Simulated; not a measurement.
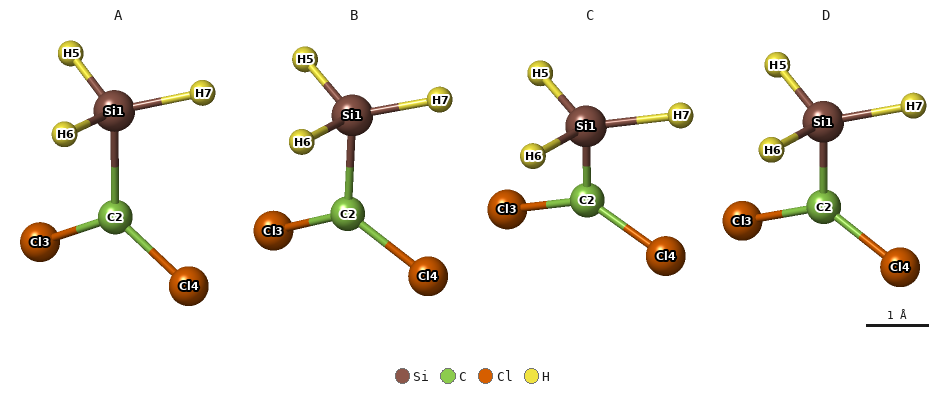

4 geometries from one relaxation of CH3Cl2Si (charge +1), in shuffled order. Style: ball-and-stick. Shown at a tilt.



Theory: RKS PBE-D4/def2-SVP. Set-up: force threshold 0.03 eV/Å; at most 250 steps.

Put them in the order of the run, from the start to the converged end.

Answer. C, D, B, A. They are steps 0, 1, 2, 7, at +774.0 kJ/mol, +242.7 kJ/mol, +58.7 kJ/mol relative to the last. The largest moves after the best rigid fit, 0.58 Å, are those of Cl3 and Cl4. By element the largest moves are Cl 0.58 Å, H 0.42 Å, C 0.31 Å, Si 0.28 Å. Among the contacts that change: Si1–Cl3 2.477 → 3.150 Å, Si1–C2 1.366 → 1.956 Å, Si1–H6 1.591 → 1.503 Å, Si1–H5 1.561 → 1.492 Å. Bond angles that change, for instance: Cl3–C2–Cl4 137.7° → 118.5°, Si1–C2–Cl3 111.1° → 120.7°, C2–Si1–H5 99.2° → 105.1°. After 6 accepted moves (7 points after the start) the energy has fallen by 774.0 kJ/mol. The largest force component goes from 31 to 0.0047 eV/Å. The line search rejected the trial step at point 4 of the run, counted from 0.

A run of the calculation behind this (7 atoms in its input) took 12 s (wall time) on 2 threads of Arm Neoverse V2. The command was `dft run in.yaml --threads 2 --pin off --events-out ev --progress --plain --max-ram 4352MiB`. The host was shared, so the time is rough. The program was a development build.
